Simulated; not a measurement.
# Layer-resolved density of states of K/Al(110)

The density of states of K/Al(110), projected onto the atoms of each layer (PBE-D3(BJ), 4 × 5 k-points in the plane). Symbols along the top name the layers, the dashed line is the Fermi level. The brightest or darkest 1 % of values share one colour.

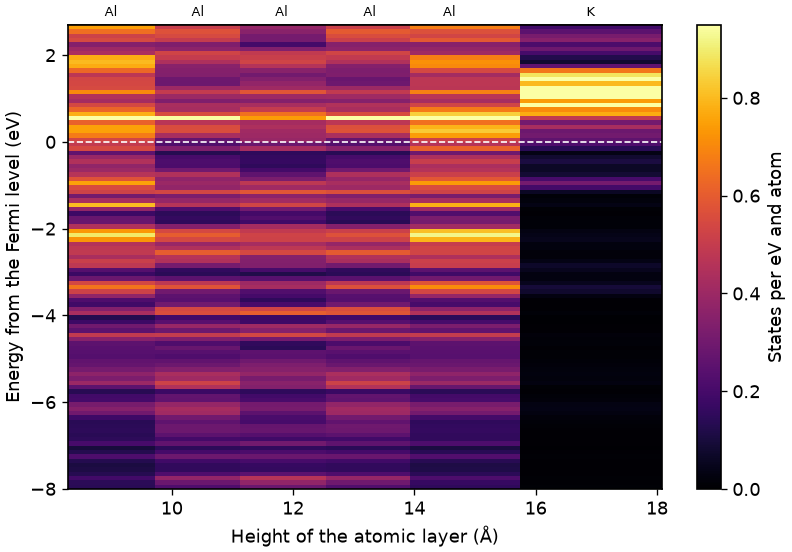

Within 1 eV of the Fermi level the Al layer at 14.6 Å has the most states, 0.61 per eV and atom, and the K layer at 16.9 Å (one atom a cell, where full layers have four) the fewest, 0.34. There is one K atom to 46.4 Å² of surface. K sits on the upper face alone. The lower face is bare. Only some of the empty bands were computed, so the map stops below the last of them and may lack states near its top.

The run (relaxation of atoms and DOS, PBE-D3(BJ), KAl20, 21 atoms, k-mesh 4×5×1, cutoff 420 eV) took 1.8 min on 4 threads of Arm Neoverse V2, shared host.
